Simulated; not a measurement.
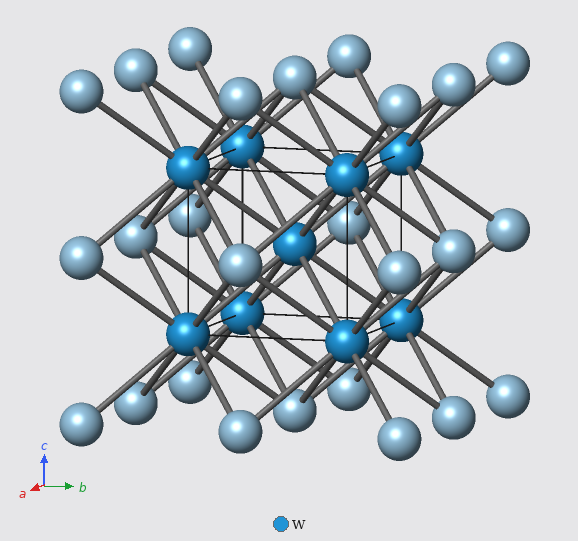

This ball-and-stick model is shown slightly off an axis. Atoms at the boundary of the conventional unit cell (the box) are drawn once for each face, edge or corner they touch. Neighbours across the faces are drawn wherever a bond reaches them, in fainter colours.

Bonds are drawn for W–W up to 3.12 Å (cut-off distances).

Question: How many atoms does the box hold, once sharing is allowed for?

Answer: 2 (tungsten), counting shared atoms by their share.

Question: Which Bravais lattice does it have?

Answer: Body-centred cubic.

Question: Which of the 230 space groups is it?

Answer: Im-3m (No. 229), with W on 2a.

Question: Give the prototype.

Answer: Body-centred cubic (W type).

Question: What lies around W?

Answer: Each W has eight W in a cubic arrangement. Not all metal-metal contacts are counted.

Question: Describe the connectivity.

Answer: The bonds build a three-dimensional framework.

The initial geometry was the standard structure of this element. Earlier steps of the study may have refined or changed the cell and positions. A calculation with the program used it as input.

At this level of theory the cell isn't at rest (stretched, at -7 GPa), so its distances can differ from those at equilibrium, the more so the softer the solid.

Run time: a run of the PBE single point behind this took 0.46 s on 2 threads (processor not recorded). The program was a development build.
